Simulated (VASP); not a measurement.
# Vacuum and the quasiparticle gap of a sheet of SnS2, part 2 of 5

Wanted: the quasiparticle gap of a sheet of SnS2, and how far the repeats disturb it.

VASP 6.6.1, plane waves and PAW; the level of theory is named at each step.

So far. Step 2 (Relaxation): At PBE, with these data sets, the largest force is down to 0.0032 eV/Å. The lattice constant was typed and isn't relaxed: the sheet is compressed, by 2.0 N/m.

**3. Ground state**

This step: PBE; plane waves and PAW (Sn_d_GW, S_GW) (VASP 6.6.1).

The orbitals come from a self-consistent PBE run with a tight EDIFF and a narrow smearing. KPOINTS_OPT adds the bands along a path, which shows whether the mesh holds the band edges.

Input file INCAR:

```
SYSTEM = SnS2
PREC = Accurate
ENCUT = 300
EDIFF = 1E-08
NELM = 100
ISMEAR = 0
SIGMA = 0.01
LREAL = .FALSE.
ALGO = Normal
GGA = PE
NBANDS = 19
LORBIT = 11
LWAVE = .TRUE.
LCHARG = .FALSE.
KPAR = 8
```

Input file POSCAR:

```
SnS2
1.0
    3.6225534800      0.0000000000      0.0000000000
   -1.8112767400      3.1372233402      0.0000000000
    0.0000000000      0.0000000000     11.0000000000
Sn S
1 2
Direct
    0.0000000000      0.0000000000      0.5000000000
    0.3333333333      0.6666666667      0.6368034390
    0.6666666667      0.3333333333      0.3631965610
```

Input file KPOINTS:

```
Automatic mesh
0
Gamma
9 9 1
0 0 0
```

Input file KPOINTS_OPT:

```
Line mode
12
Line-mode
Reciprocal
  0.00000000   0.00000000   0.00000000 GAMMA
  0.50000000   0.00000000   0.00000000 M

  0.50000000   0.00000000   0.00000000 M
  0.33333333   0.33333333   0.00000000 K

  0.33333333   0.33333333   0.00000000 K
  0.00000000   0.00000000   0.00000000 GAMMA

  0.00000000   0.00000000   0.00000000 GAMMA
  0.00000000   0.00000000   0.50000000 A

  0.00000000   0.00000000   0.50000000 A
  0.50000000   0.00000000   0.50000000 L

  0.50000000   0.00000000   0.50000000 L
  0.33333333   0.33333333   0.50000000 H

  0.33333333   0.33333333   0.50000000 H
  0.00000000   0.00000000   0.50000000 A

  0.50000000   0.00000000   0.50000000 L
  0.50000000   0.00000000   0.00000000 M

  0.33333333   0.33333333   0.00000000 K
  0.33333333   0.33333333   0.50000000 H
```

The projector-augmented-wave data sets are Sn_d_GW and S_GW (PBE family, release 64).

On the command line:

```
> mpirun -np 8 vasp_std
```

Output:

```text
[banner, memory and clock lines left out]
running    8 mpi-ranks, on    1 nodes
 distrk:  each k-point on    1 cores,    8 groups
 distr:  one band on    1 cores,    1 groups

 POSCAR found type information on POSCAR SnS
 POSCAR found :  2 types and       3 ions
 [... a notice as in an earlier step ...]

 LDA part: xc-table for (Slater+PW92), standard interpolation
 POSCAR, INCAR and KPOINTS ok, starting setup
 FFT: planning ... GRIDC
 FFT: planning ... GRID_SOFT
 FFT: planning ... GRID
 WAVECAR not read
 entering main loop
       N       E                     dE             d eps       ncg     rms          rms(c)
DAV:   1     0.200705106718E+03    0.20071E+03   -0.84414E+03   581   0.306E+03
DAV:   2     0.102235809459E+02   -0.19048E+03   -0.18379E+03   784   0.689E+02
DAV:   3    -0.126520398600E+02   -0.22876E+02   -0.22781E+02   724   0.126E+02
DAV:   4    -0.135599011328E+02   -0.90786E+00   -0.90666E+00   744   0.215E+01
DAV:   5    -0.136792941883E+02   -0.11939E+00   -0.11938E+00   756   0.115E+01    0.879E+00
DAV:   6    -0.131818327153E+02    0.49746E+00   -0.11286E+00   816   0.308E+01    0.548E+00
DAV:   7    -0.131478234301E+02    0.34009E-01   -0.33424E-01   676   0.715E+00    0.155E+00
DAV:   8    -0.131448263767E+02    0.29971E-02   -0.42602E-02   672   0.518E+00    0.156E-01
DAV:   9    -0.131442663716E+02    0.56001E-03   -0.59173E-03   632   0.170E+00    0.467E-02
DAV:  10    -0.131443629305E+02   -0.96559E-04   -0.96729E-04   791   0.198E-01    0.195E-02
DAV:  11    -0.131443666306E+02   -0.37002E-05   -0.66385E-05   676   0.548E-02    0.124E-02
DAV:  12    -0.131444005834E+02   -0.33953E-04   -0.39082E-05   538   0.634E-02    0.905E-03
DAV:  13    -0.131444318147E+02   -0.31231E-04   -0.14266E-05   686   0.705E-02    0.120E-02
DAV:  14    -0.131444531014E+02   -0.21287E-04   -0.10725E-05   570   0.326E-02    0.269E-03
DAV:  15    -0.131444547776E+02   -0.16761E-05   -0.14197E-06   704   0.170E-02    0.102E-03
DAV:  16    -0.131444548675E+02   -0.89875E-07   -0.37905E-07   668   0.651E-03    0.403E-04
DAV:  17    -0.131444550294E+02   -0.16190E-06   -0.47746E-08   554   0.173E-03    0.151E-04
DAV:  18    -0.131444550099E+02    0.19421E-07   -0.32855E-09   525   0.807E-04    0.265E-05
DAV:  19    -0.131444550026E+02    0.73310E-08   -0.81858E-10   400   0.331E-04
   1 F= -.13144455E+02 E0= -.13144455E+02  d E =-.271484E-66
 Start KPOINTS_OPT (optional k-point list driver)
k-point batch [1-12\108]
       N       E                     dE             ncg
DAV:   1    -0.108489499137E+04   -0.47395E+04      552
DAV:   2    -0.338814561153E+04   -0.23033E+04      816
DAV:   3    -0.368804992705E+04   -0.29990E+03      746
DAV:   4    -0.369854235906E+04   -0.10492E+02      704
DAV:   5    -0.370023317143E+04   -0.16908E+01      858
DAV:   6    -0.370024946244E+04   -0.16291E-01      687
DAV:   7    -0.370025068335E+04   -0.12209E-02      824
DAV:   8    -0.370025071354E+04   -0.30187E-04      688
DAV:   9    -0.370025071608E+04   -0.25490E-05      768
DAV:  10    -0.370025071614E+04   -0.58810E-07      680
DAV:  11    -0.370025071615E+04   -0.35720E-08      488
[...]
k-point batch [97-108\108]
       N       E                     dE             ncg
DAV:   1    -0.145152094827E+04   -0.10215E+05      601
DAV:   2    -0.357236528015E+04   -0.21208E+04      773
DAV:   3    -0.380897566774E+04   -0.23661E+03      800
DAV:   4    -0.381640380121E+04   -0.74281E+01      680
DAV:   5    -0.381789041273E+04   -0.14866E+01      834
DAV:   6    -0.381790216551E+04   -0.11753E-01      680
DAV:   7    -0.381790295762E+04   -0.79211E-03      784
DAV:   8    -0.381790297022E+04   -0.12603E-04      672
DAV:   9    -0.381790297149E+04   -0.12715E-05      800
DAV:  10    -0.381790297152E+04   -0.24339E-07      680
DAV:  11    -0.381790297152E+04   -0.68940E-09      514
 writing wavefunctions
```

Wall time 39 s (8 MPI ranks of AMD EPYC 7R43, shared host); peak memory 1.3 GiB; 5 min of CPU time.

From OUTCAR (step 3):

```text
The static configuration has the point symmetry D_3d.

 Found     12 irreducible k-points:

   k-points           NKPTS =     12   k-points in BZ     NKDIM =     12   number of bands    NBANDS=     19

   dimension x,y,z NGX =    20 NGY =   20 NGZ =   64
   dimension x,y,z NGXF=    40 NGYF=   40 NGZF=  128

   ENCUT  =  300.0 eV  22.05 Ry    4.70 a.u.   5.12  5.12 15.53*2*pi/ulx,y,z

   NELECT =      26.0000    total number of electrons

 E-fermi :  -0.9325

 k-point     1 :       0.0000    0.0000    0.0000
  band No.  band energies     occupation
    ...
      9      -2.1236      2.00000
     10      -1.5028      2.00000
     11      -1.5028      2.00000
     12      -1.1208      2.00000
     13      -1.1208      2.00000
     14       1.4457      0.00000
     15       2.8904      0.00000
     16       4.4751      0.00000
     17       4.4751      0.00000
     18       4.9644      0.00000
    ...

 k-point     2 :       0.1111    0.0000    0.0000
  band No.  band energies     occupation
    ...
      9      -2.4441      2.00000
     10      -2.0491      2.00000
     11      -1.8573      2.00000
     12      -1.6647      2.00000
     13      -1.0532      2.00000
     14       1.8719      0.00000
     15       3.4875      0.00000
     16       4.2314      0.00000
     17       4.7624      0.00000
     18       5.3691      0.00000
    ...

  Total        1.1762596      1.1762596     -0.2532134     -0.0000000      0.0000000      0.0000000
  in kB       15.0751226     15.0751226     -3.2452210     -0.0000000      0.0000000      0.0000000
  external PRESSURE =       8.9683414 kB  Pullay stress =       0.0000000 kB

  energy-cutoff  :      300.00
  volume of cell :      125.01
      direct lattice vectors                 reciprocal lattice vectors
     3.622553480  0.000000000  0.000000000     0.276048375  0.159376603  0.000000000
    -1.811276740  3.137223340  0.000000000     0.000000000  0.318753207  0.000000000
     0.000000000  0.000000000 11.000000000     0.000000000  0.000000000  0.090909091

 POSITION                                       TOTAL-FORCE (eV/Angst)
 -----------------------------------------------------------------------------------
      0.00000      0.00000      5.50000         0.000000      0.000000      0.000000
     -0.00000      2.09148      7.00484        -0.000000      0.000000      0.011553
      1.81128      1.04574      3.99516         0.000000     -0.000000     -0.011553
 -----------------------------------------------------------------------------------
    total drift:                               -0.000000      0.000000     -0.000000

  FREE ENERGIE OF THE ION-ELECTRON SYSTEM (eV)
  ---------------------------------------------------
  free  energy   TOTEN  =       -13.1444550026 eV

  energy  without entropy=      -13.1444550026  energy(sigma->0) =      -13.14445500

 total charge
# of ion       s       p       d       f       tot
--------------------------------------------------
    1        0.975   0.973  10.233   0.051  12.233
    2        1.364   2.309   0.029   0.000   3.703
    3        1.364   2.309   0.029   0.000   3.703
--------------------------------------------------
tot          3.704   5.591  10.291   0.051  19.638

[... 2 parts as in an earlier step ...]

[... 7 further parts left out ...]
```

Numbers from this step:

- free energy (TOTEN): -13.14 eV
- Fermi energy: -0.9325 eV
- least gap on mesh and path: 1.511 eV
- least direct gap on mesh and path: 1.817 eV

The highest empty bands on the path are converged less tightly, to about 0.1 eV. The electronic bands at the labelled points (eV, zero at the valence-band top; v1 is the highest filled band, c1 the lowest empty one):

| point | v4 | v3 | v2 | v1 | c1 | c2 | c3 | c4 |
| --- | --- | --- | --- | --- | --- | --- | --- | --- |
| Γ | -0.45 | -0.45 | -0.07 | -0.07 | 2.50 | 3.94 | 5.53 | 5.53 |
| M | -2.21 | -2.20 | -0.65 | -0.31 | 1.51 | 4.72 | 6.13 | 6.17 |
| K | -3.66 | -3.27 | -0.79 | -0.79 | 2.55 | 5.93 | 5.93 | 7.54 |
| Γ | -0.45 | -0.45 | -0.07 | -0.07 | 2.50 | 3.94 | 5.53 | 5.53 |
| A | -0.45 | -0.45 | -0.07 | -0.07 | 2.52 | 3.94 | 5.53 | 5.53 |
| L | -2.21 | -2.20 | -0.65 | -0.31 | 1.51 | 4.72 | 6.11 | 6.16 |
| H | -3.66 | -3.27 | -0.79 | -0.79 | 2.55 | 5.92 | 5.92 | 7.53 |
| A | -0.45 | -0.45 | -0.07 | -0.07 | 2.52 | 3.94 | 5.53 | 5.53 |
| jump to L | -2.21 | -2.20 | -0.65 | -0.31 | 1.51 | 4.72 | 6.11 | 6.16 |
| M | -2.21 | -2.20 | -0.65 | -0.31 | 1.51 | 4.72 | 6.13 | 6.17 |
| jump to K | -3.66 | -3.27 | -0.79 | -0.79 | 2.55 | 5.93 | 5.93 | 7.54 |
| H | -3.66 | -3.27 | -0.79 | -0.79 | 2.55 | 5.92 | 5.92 | 7.53 |

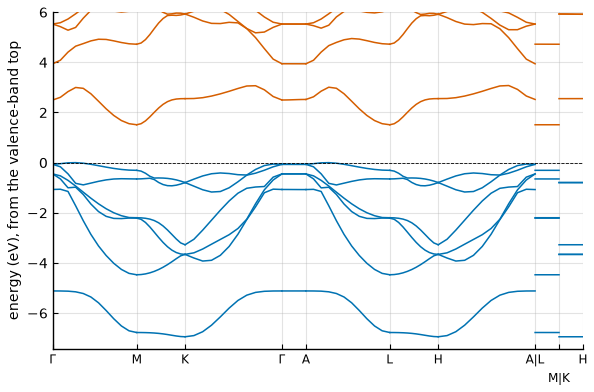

Electronic bands along the path; lines of filled and empty bands in two colours.

The cell has a gap of 1.51 eV on mesh and path; the in-plane stress times the cell height is +1.7 N/m (compression positive), so the typed lattice constant isn't this level's equilibrium. Spin-orbit coupling is left out, which can shift or reorder these edges.

**4. Empty bands, box 11 Å**

The next step needs empty bands that the ground-state run didn't converge, so the Hamiltonian is diagonalised exactly for NBANDS bands, in a single step. LOPTICS writes the k-derivatives of the orbitals (WAVEDER), which give the long-wavelength limit of the screening.

Input file INCAR:

```
SYSTEM = SnS2
PREC = Accurate
ENCUT = 300
ISMEAR = 0
SIGMA = 0.01
LREAL = .FALSE.
GGA = PE
NBANDS = 248
ALGO = Exact
NELM = 1
LWAVE = .TRUE.
LCHARG = .FALSE.
LOPTICS = .TRUE.
NEDOS = 1000
CSHIFT = 0.1
```

POSCAR is that of step 3.

KPOINTS is that of step 3.

On the command line:

```
> mpirun -np 8 vasp_std
```

Output:

```text
[banner, memory and clock lines left out]
running    8 mpi-ranks, on    1 nodes
 distrk:  each k-point on    8 cores,    1 groups
 distr:  one band on    1 cores,    8 groups

 POSCAR found type information on POSCAR SnS
 POSCAR found :  2 types and       3 ions
 [... a notice as in an earlier step ...]

 LDA part: xc-table for (Slater+PW92), standard interpolation
 found WAVECAR, reading the header
  number of bands has changed, file:    19 present:   248
  trying to continue reading WAVECAR, but it might fail
 POSCAR, INCAR and KPOINTS ok, starting setup
 FFT: planning ... GRIDC
 FFT: planning ... GRID_SOFT
 FFT: planning ... GRID
 reading WAVECAR
 random initialization beyond band           19
 the WAVECAR file was read successfully
 initial charge from wavefunction
 entering main loop
       N       E                     dE             d eps       ncg     rms          rms(c)
DIA:   1    -0.131444550002E+02   -0.13144E+02    0.00000E+00     0   0.000E+00
   1 F= -.13144455E+02 E0= -.13144455E+02  d E =-.314538E-68
 writing wavefunctions
 optical routines
 imaginary and real dielectric function
 recalculating local potential from charge density
 direction            1
 direction            2
 direction            3
```

Elapsed: 30 s, on 8 MPI ranks; peak memory 1.6 GiB; 3.8 min of CPU time.

OUTCAR, selected parts (step 4):

```text
The static configuration has the point symmetry D_3d.

 Found     12 irreducible k-points:

   k-points           NKPTS =     12   k-points in BZ     NKDIM =     12   number of bands    NBANDS=    248

   NELECT =      26.0000    total number of electrons

 E-fermi :  -0.9307

 k-point     3 :       0.2222    0.0000    0.0000
  band No.  band energies     occupation
    ...
      9      -3.8580      2.00000
     10      -2.6640      2.00000
     11      -2.4454      2.00000
     12      -1.8771      2.00000
     13      -1.1139      2.00000
     14       1.7234      0.00000
     15       3.7918      0.00000
     16       4.9966      0.00000
     17       5.2860      0.00000
     18       5.7570      0.00000
    ...

  Total        1.1765547      1.1765547     -0.2528716      0.0000000     -0.0000000      0.0000000
  in kB       15.0789045     15.0789045     -3.2408409      0.0000000     -0.0000000      0.0000000
  external PRESSURE =       8.9723227 kB  Pullay stress =       0.0000000 kB

 POSITION                                       TOTAL-FORCE (eV/Angst)
 -----------------------------------------------------------------------------------
      0.00000      0.00000      5.50000        -0.000000      0.000000     -0.000000
     -0.00000      2.09148      7.00484        -0.000000      0.000000      0.011562
      1.81128      1.04574      3.99516         0.000000     -0.000000     -0.011562
 -----------------------------------------------------------------------------------
    total drift:                               -0.000000     -0.000000     -0.000000

  FREE ENERGIE OF THE ION-ELECTRON SYSTEM (eV)
  ---------------------------------------------------
  free  energy   TOTEN  =       -13.1444550002 eV

  energy  without entropy=      -13.1444550002  energy(sigma->0) =      -13.14445500

 plasma frequency squared (from intraband transitions) (eV^2)
  --------------------------------------------------------------------------------------
       0.000       0.000      -0.000
       0.000       0.000       0.000
       0.000       0.000       0.000

[... 13 parts as in an earlier step ...]
```

WAVECAR now holds 248 bands for 26 electrons.

(Continued in part 3 of 5.)

[Lines on the potential files, build, host, timing and source positions are cut from VASP's logs without a mark.]

[Logs are printed without paths, hosts, clocks, repeated set-up lines and the standing remarks that a program may print on its own settings, such as how far it seeks lower states.]

[Hosts, paths, dates, database ids (printed as entryN), source tags and the programs' standing remarks are cut or masked in the printed files.]

[Pressures printed for these runs are not shown converged in the cutoff: they can be off by several GPa and have the wrong sign.]

[In band tables of VASP the shares of atoms and orbitals are scaled to a sum of 1 inside the atoms' spheres.]
